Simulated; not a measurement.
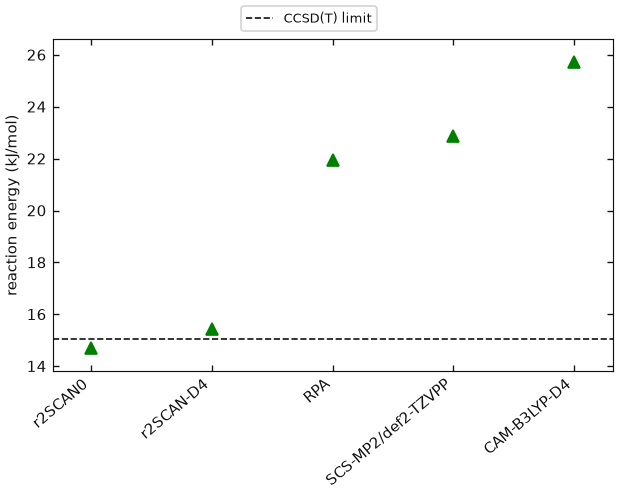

Electronic reaction energy of C₂H₅AlF₂O (CC[O][Al]([F])[F]) + CH₄Se (C[SeH]) → CH₃AlF₂Se (C[Se][Al]([F])[F]) + C₂H₆O (CCO) (SMILES in brackets) at several levels (functionals in def2-TZVPP unless a basis is named), isolated molecules at PBE0-D4 triple-zeta geometries, minima by their frequencies, no zero-point or thermal terms. The line is frozen-core CCSD(T) at the basis limit (MP2 extrapolated from triple and quadruple zeta, plus CCSD(T) less MP2 in a smaller set). RPA holds a correlation term that converges slowly with the basis, so part of the distance to the limit is basis error. No dispersion term is added to r2SCAN0. The distance of SCS-MP2/def2-TZVPP to the limit includes basis error. The limit lies 4.7 kJ/mol from CCSD(T)/def2-TZVPP, so the line itself is uncertain by a part of that.

Question: What do zero-point energy and temperature add?

Answer: Zero-point change 8.3 kJ/mol; at 298.15 K and 1 bar the CCSD(T) limit plus thermal terms gives an enthalpy of reaction of 23.8 and a free energy of 23.8 kJ/mol (harmonic PBE0-D4 modes, ideal gas).

Question: Give the values.

Answer:
```csv
level,kJ/mol,less CCSD(T) limit
r2SCAN0,14.7,−0.3
r2SCAN-D4,15.4,0.4
RPA,21.9,6.9
SCS-MP2/def2-TZVPP,22.9,7.8
CAM-B3LYP-D4,25.7,10.7
CCSD(T) limit,15.0,0.0
```

Note: no scalar relativity up to krypton; outer-core shells are correlated without core-valence functions, which makes the correlated values less sure; one conformer of each flexible molecule.
